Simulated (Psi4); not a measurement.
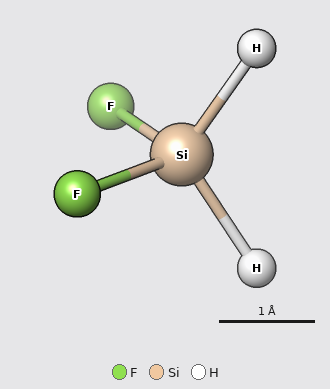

**Figure 1.** The structure (ball-and-stick view, seen at an oblique angle). Bond lengths as drawn: F–Si 1.59 Å and H–Si 1.47 Å.

## Run report: SiH2F2, polarizability calculation

- system: SiH2F2, SMILES F[SiH2]F
- method: PBE/aug-pcseg-2, RKS (Psi4 1.11)

The geometry comes from this level: PBE0-D4/def2-TZVP.

**The input (calc.py)**
```python
import psi4

psi4.set_memory(1600000000)
psi4.set_num_threads(1)
psi4.set_output_file('psi4.out', False)

mol = psi4.geometry("""
0 1
F     -1.079010     0.538200     0.980720
Si    -0.005220    -0.000540    -0.054090
F      1.247630    -0.520590     0.766910
H     -0.590470    -1.138740    -0.786300
H      0.427070     1.121680    -0.907250
symmetry c1
""")

psi4.set_options({
    'basis': 'aug-pcseg-2',
    'reference': 'rks',
    'puream': True,
    'scf_type': 'df',
    'dft_radial_points': 99,
    'dft_spherical_points': 590,
})

result = psi4.properties("pbe", properties=['dipole_polarizabilities'])
print('E =', round(result, 9))
```

Run on 1 thread of Intel Xeon (Granite Rapids), 12 GiB of memory available, shared host.

Launch command:
```bash
python calc.py
```

**What the program printed**
```
Psi4 1.11 release

   => Loading Basis Set <=

    Name: AUG-PCSEG-2
    Role: ORBITAL
    Keyword: BASIS

         ---------------------------------------------------------
                                   SCF
                              RKS Reference
                        1 Threads,   1525 MiB Core
         ---------------------------------------------------------

  ==> Geometry <==

    Molecular point group: c1
    Full point group: C1

    Geometry (in Angstrom), charge = 0, multiplicity = 1:

       Center              X                  Y                   Z               Mass
    ------------   -----------------  -----------------  -----------------  -----------------
         F           -1.121557710394     0.533754293460     0.539737834991    18.998403162730
         SI          -0.047767710394    -0.004985706540    -0.495072165009    27.976926534650
         F            1.205082289606    -0.525035706540     0.325927834991    18.998403162730
         H           -0.633017710394    -1.143185706540    -1.227282165009     1.007825032230
         H            0.384522289606     1.117234293460    -1.348232165009     1.007825032230

  Running in c1 symmetry.

  Rotational constants: A =      0.81893  B =      0.25694  C =      0.21076 [cm^-1]
  Rotational constants: A =  24550.89169  B =   7702.93289  C =   6318.35206 [MHz]
  Nuclear repulsion =  118.741930693433218

  Charge       = 0
  Multiplicity = 1
  Electrons    = 34
  Nalpha       = 17
  Nbeta        = 17

  ==> Algorithm <==

  SCF Algorithm Type is DF.
  DIIS enabled.
  MOM disabled.
  Fractional occupation disabled.
  Guess Type is SAD.
  Energy threshold   = 1.00e-06
  Density threshold  = 1.00e-06
  Integral threshold = 1.00e-12

  ==> Primary Basis <==

  Basis Set: AUG-PCSEG-2
    Blend: AUG-PCSEG-2
    Number of shells: 62
    Number of basis functions: 188
    Number of Cartesian functions: 219
    Spherical Harmonics?: true
    Max angular momentum: 3

  ==> DFT Potential <==

   => LibXC <=

    Version 7.1.2

   => Composite Functional: PBE <=

    PBE GGA Exchange-Correlation Functional

    Deriv               =              1
    GGA                 =           TRUE
    Meta                =          FALSE

    Exchange Hybrid     =          FALSE
    MP2 Hybrid          =          FALSE

   => Exchange Functionals <=

    1.0000     XC_GGA_X_PBE

   => Correlation Functionals <=

    1.0000     XC_GGA_C_PBE

   => LibXC Density Thresholds  <==

    XC_GGA_C_PBE:  1.00E-12
    XC_GGA_X_PBE:  1.00E-15

   => Molecular Quadrature <=

    Radial Scheme          =       TREUTLER
    Pruning Scheme         =           NONE
    Nuclear Scheme         =       TREUTLER

    Blocking Scheme        =         OCTREE
    BS radius alpha        =              1
    Pruning alpha          =              1
    Radial Points          =             99
    Spherical Points       =            590
    Total Points           =         284366
    Total Blocks           =           2123
    Max Points             =            256
    Max Functions          =            187
    Weights Tolerance      =       1.00E-15

   => Loading Basis Set <=

    Name: (AUG-PCSEG-2 AUX)
    Role: JKFIT
    Keyword: DF_BASIS_SCF

  ==> Integral Setup <==

  DFHelper Memory: AOs need 0.092 GiB; user supplied 0.092 GiB.
  SCF_SUBTYPE=INCORE selected. In-core MEM_DF algorithm will be used.
  Using in-core AOs.

  ==> MemDFJK: Density-Fitted J/K Matrices <==

    J tasked:                   Yes
    K tasked:                    No
    wK tasked:                   No
    Memory [MiB]:                93
    Algorithm:                 Core
    Schwarz Cutoff:           1E-12
    Mask sparsity (%):       0.1584
    Fitting Condition:        1E-10

   => Auxiliary Basis Set <=

  Basis Set: (AUG-PCSEG-2 AUX)
    Blend: DEF2-UNIVERSAL-JKFIT
    Number of shells: 100
    Number of basis functions: 318
    Number of Cartesian functions: 381
    Spherical Harmonics?: true
    Max angular momentum: 4

  Cached 50.0% of DFT collocation blocks in 0.673 [GiB].

  Minimum eigenvalue in the overlap matrix is 1.5996521004E-04.
  Reciprocal condition number of the overlap matrix is 1.7597293710E-05.
    Using symmetric orthogonalization.

  ==> Pre-Iterations <==

  SCF Guess: Superposition of Atomic Densities via on-the-fly atomic UHF (no occupation information).

   -------------------------
    Irrep   Nso     Nmo
   -------------------------
     A        188     188
   -------------------------
    Total     188     188
   -------------------------

  ==> Iterations <==

                           Total Energy        Delta E     RMS |[F,P]|

   @DF-RKS iter SAD:  -489.84775510663627   -4.89848e+02   0.00000e+00
   @DF-RKS iter   1:  -490.15590504681302   -3.08150e-01   3.11223e-03 DIIS/ADIIS
   @DF-RKS iter   2:  -489.92927845549713    2.26627e-01   5.63026e-03 DIIS/ADIIS
   @DF-RKS iter   3:  -490.26158326768285   -3.32305e-01   7.09819e-04 DIIS/ADIIS
   @DF-RKS iter   4:  -490.26874578403590   -7.16252e-03   9.00576e-05 DIIS
   @DF-RKS iter   5:  -490.26887608495321   -1.30301e-04   2.35462e-05 DIIS
   @DF-RKS iter   6:  -490.26888672624625   -1.06413e-05   3.33352e-06 DIIS
   @DF-RKS iter   7:  -490.26888686337560   -1.37129e-07   7.54035e-07 DIIS
  Energy and wave function converged.

  ==> Post-Iterations <==

   Electrons on quadrature grid:
      Ntotal   =   33.9999968136 ; deviation = -3.186e-06

    Orbital Energies [Eh]
    ---------------------

    Doubly Occupied:

       1A    -65.451393     2A    -24.263367     3A    -24.263360
       4A     -5.111184     5A     -3.523093     6A     -3.521300
       7A     -3.518505     8A     -1.114083     9A     -1.096721
      10A     -0.525752    11A     -0.447980    12A     -0.429929
      13A     -0.424497    14A     -0.386691    15A     -0.376624
      16A     -0.372718    17A     -0.309027

    Virtual:

      18A     -0.031793    19A     -0.026473    20A     -0.008226
      21A      0.014765    22A      0.023367    23A      0.036727
      24A      0.037584    25A      0.046986    26A      0.070157
      27A      0.077631    28A      0.081979    29A      0.084195
      30A      0.088902    31A      0.106885    32A      0.122312
      33A      0.136794    34A      0.136964    35A      0.145746
      36A      0.149359    37A      0.151397    38A      0.151566
      39A      0.155165    40A      0.166101    41A      0.185960
      42A      0.189701    43A      0.225960    44A      0.244216
      45A      0.244416    46A      0.246964    47A      0.274733
      48A      0.291814    49A      0.295152    50A      0.306192
      51A      0.318148    52A      0.318405    53A      0.319233
      54A      0.324183    55A      0.329881    56A      0.331547
      57A      0.340568    58A      0.340785    59A      0.360097
      60A      0.366314    61A      0.373308    62A      0.378430
      63A      0.402758    64A      0.404455    65A      0.430418
      66A      0.433725    67A      0.478229    68A      0.478553
      69A      0.487215    70A      0.526127    71A      0.529455
      72A      0.548118    73A      0.576999    74A      0.588027
      75A      0.614624    76A      0.615189    77A      0.628208
      78A      0.642629    79A      0.659670    80A      0.692613
      81A      0.713746    82A      0.760546    83A      0.767191
      84A      0.780813    85A      0.806136    86A      0.819020
      87A      0.845195    88A      0.851192    89A      0.865932
      90A      0.872583    91A      0.893395    92A      0.897146
      93A      0.905348    94A      0.924920    95A      0.945427
      96A      0.949697    97A      0.983682    98A      1.007226
      99A      1.037299   100A      1.057227   101A      1.108711
     102A      1.121885   103A      1.126565   104A      1.160094
     105A      1.248888   106A      1.294354   107A      1.294774
     108A      1.306682   109A      1.329480   110A      1.340076
     111A      1.381336   112A      1.475563   113A      1.512966
     114A      1.592873   115A      1.610587   116A      1.627800
     117A      1.739811   118A      1.794085   119A      1.880218
     120A      1.889346   121A      1.971789   122A      2.007435
     123A      2.019948   124A      2.087850   125A      2.101799
     126A      2.106686   127A      2.178894   128A      2.289852
     129A      2.332772   130A      2.427528   131A      2.446705
     132A      2.583167   133A      2.597461   134A      2.697204
     135A      3.014079   136A      3.080828   137A      3.170316
     138A      3.269581   139A      3.302351   140A      3.349711
     141A      3.443429   142A      3.495682   143A      3.593156
     144A      3.698662   145A      3.700991   146A      3.765687
     147A      3.773647   148A      3.850707   149A      3.858473
     150A      4.151500   151A      4.204749   152A      4.226543
     153A      4.317044   154A      4.325954   155A      4.326671
     156A      4.423230   157A      4.432717   158A      4.442062
     159A      4.444897   160A      4.448844   161A      4.450400
     162A      4.467376   163A      4.484598   164A      4.556588
     165A      4.640163   166A      4.658065   167A      4.688789
     168A      4.704619   169A      4.762216   170A      4.780758
     171A      4.817960   172A      4.888512   173A      4.951290
     174A      5.113347   175A      5.256586   176A      5.660846
     177A      6.019651   178A      7.565684   179A      7.578483
     180A      7.585712   181A      7.609960   182A      7.759784
     183A      7.780703   184A      7.783149   185A      7.862768
     186A      7.993588   187A      8.128360   188A     16.313604

    Final Occupation by Irrep:
              A
    DOCC [    17 ]
    NA   [    17 ]
    NB   [    17 ]

  @DF-RKS Final Energy:  -490.26888686337560

   => Energetics <=

    Nuclear Repulsion Energy =            118.7419306934332184
    One-Electron Energy =                -917.6583786882820277
    Two-Electron Energy =                 350.9839707045139221
    DFT Exchange-Correlation Energy =     -42.3364095730407328
    Empirical Dispersion Energy =           0.0000000000000000
    VV10 Nonlocal Energy =                  0.0000000000000000
    Total Energy =                       -490.2688868633755988

Computation Completed

Properties will be evaluated at   0.000000,   0.000000,   0.000000 [a0]

Properties computed using the PBE density matrix

 Multipole Moments:

 ------------------------------------------------------------------------------------
     Multipole            Electronic (a.u.)      Nuclear  (a.u.)        Total (a.u.)
 ------------------------------------------------------------------------------------

 L = 1.  Multiply by 2.5417464519 to convert [e a0] to [Debye]
 Dipole X            :          0.2600220           -0.3127915           -0.0527695
 Dipole Y            :          0.0271617           -0.0326621           -0.0055004
 Dipole Z            :          2.6950026           -3.2418887           -0.5468860
 Magnitude           :                                                    0.5494536

 ------------------------------------------------------------------------------------

         ---------------------------------------------------------
                       CPSCF Linear Response Solver
         ---------------------------------------------------------

   ==> Requested Responses <==

    Dipole polarizabilities

   ==> Coupled-Perturbed RKS Solver <==

    Maxiter             =         100
    Convergence         =   1.000E-06
    Number of equations =           3
   -----------------------------------------------------
     Iter   Residual RMS      Max RMS  Remain  Time [s]
   -----------------------------------------------------
    Guess      2.686e+00    2.735e+00       3         6
        1      1.294e+00    1.515e+00       3        13
        2      3.356e-01    3.581e-01       3        19
        3      7.027e-02    7.324e-02       3        26
        4      1.545e-02    2.053e-02       3        33
        5      5.250e-03    7.367e-03       3        39
        6      9.347e-04    1.201e-03       3        45
        7      1.904e-04    2.228e-04       3        51
        8      2.104e-05    2.521e-05       3        56
        9      3.381e-06    4.947e-06       3        62
       10      6.762e-07    9.052e-07       0        67
   -----------------------------------------------------

    Solver has converged.

   ==> Response Properties <==

    => Dipole polarizabilities <=

              X          Y          Z
    ----- ---------- ---------- ----------
      X     27.21348    0.76705   -0.00898
      Y      0.76705   28.56852   -0.08781
      Z     -0.00898   -0.08781   27.20162

	total time  =         86 seconds =       1.43 minutes
```

**Standard output**
```
E = -490.268886863
```

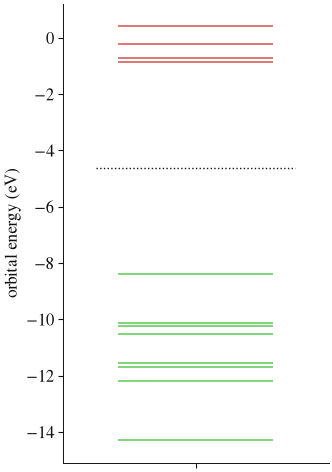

**Figure 2.** Orbital energies near the frontier; the dotted line parts filled from empty levels, and levels within 0.02 eV of each other stand side by side. Highest filled −8.41 eV, lowest empty −0.87 eV, 7.54 eV apart.

**Key numbers**

| quantity | value |
| --- | --- |
| outcome | converged |
| total energy | −490.268887 hartree |
| basis functions | 188 |
| HOMO | −8.41 eV |
| LUMO | −0.87 eV |
| dipole moment | 1.40 D |
| wall time | 88 s |
| peak memory | 1 GiB |
